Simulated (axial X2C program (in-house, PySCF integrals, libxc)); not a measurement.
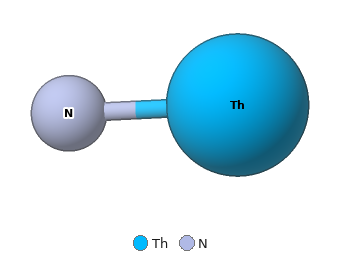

The molecule at the reference distance of 1.801 Å.

Relativistic diatomic calculation, with input and output: ThN

ThN, single determinant with Ω = 1/2. The distance is the PBE0 minimum at charge 0. Computed at this level: expectation values, HF and Kohn-Sham, two-component X2C with atomic mean-field Coulomb and Gaunt terms, Th dyall-cv3z, N dyall-av3z (cores contracted) (axial X2C program (in-house, PySCF integrals, libxc)).

**The input**
```
{"zs": [90, 7], "q": 0, "bas": ["dyall-cv3z", "dyall-av3z"], "r0": 2.03, "levels": ["PBE0", "HF", "B3LYP", "BP86", "TPSSh"], "nst": 2}
```

The line is the task of a batch: nuclear charges, charge, bases, the levels to run, a first guess of the distance and further settings. This report covers the levels named above. The log is that of the reference distance, started from orbitals converged before.

The run was one of a batch that the task file lists, launched with:
```bash
python <driver script> task.json out
```

**The program's output**
```
two-component X2C + atomic mean field  PBE0
basis functions 284  fitting functions 1231  grid points 5077
iter        total energy     max residual
   1     -26534.279869094     3.80e-05
   2     -26534.279869095     3.35e-06
converged
one-electron -36374.85613821  Coulomb 10157.02423205  exact exchange -116.45493789  xc functional -356.88624470  nuclear repulsion 185.10918539  atomic mean-field constant -28.21596572
```

**Expectation values by level of theory**

| quantity | PBE0 | HF | B3LYP | BP86 | TPSSh |
| --- | --- | --- | --- | --- | --- |
| effective field for an electron dipole moment (GV/cm) | −94.8 | −120 | −91.0 | −84.6 | −91.1 |
| field gradient at the first nucleus (a.u.) | −3.67 | −1.11 | −3.97 | −4.51 | −3.87 |
| field gradient at the second nucleus (a.u.) | −0.387 | −0.434 | −0.373 | −0.358 | −0.380 |
| A∥/gI, first nucleus (MHz) | 16800 | 14300 | 17100 | 16700 | 16600 |
| A∥/gI, second nucleus (MHz) | 29.1 | −9.59 | 36.8 | 35.4 | 29.0 |

Each column comes from one determinant, in a basis with contracted cores. The levels disagree widely: A∥/gI at the second nucleus runs from −9.59 to 36.8 MHz and the field gradient at the first nucleus runs from −4.51 to −1.11 a.u. They may not all have settled in the same state, and these values aren't reliable properties of the molecule.

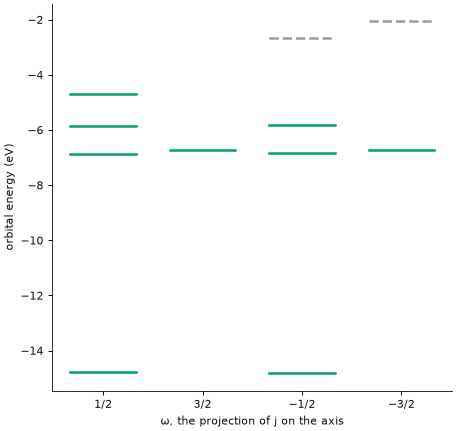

Orbital energies (PBE0) near the frontier at 1.80 Å, filled (solid) and empty (dashed). The highest filled spinor (1/2; 62 % Th s, 15 % Th p) lies at −4.69 eV, the lowest empty one (−1/2; 64 % Th s, 13 % Th p) at −2.66 eV.

**Results in brief**

```
   quantity                                                                 value
    outcome                       converged; the levels of theory disagree widely
   hardware  1 thread of Arm Neoverse N1, 98 GiB of memory available, shared host
  wall time                                                                  18 s
peak memory                                                              0.57 GiB
```
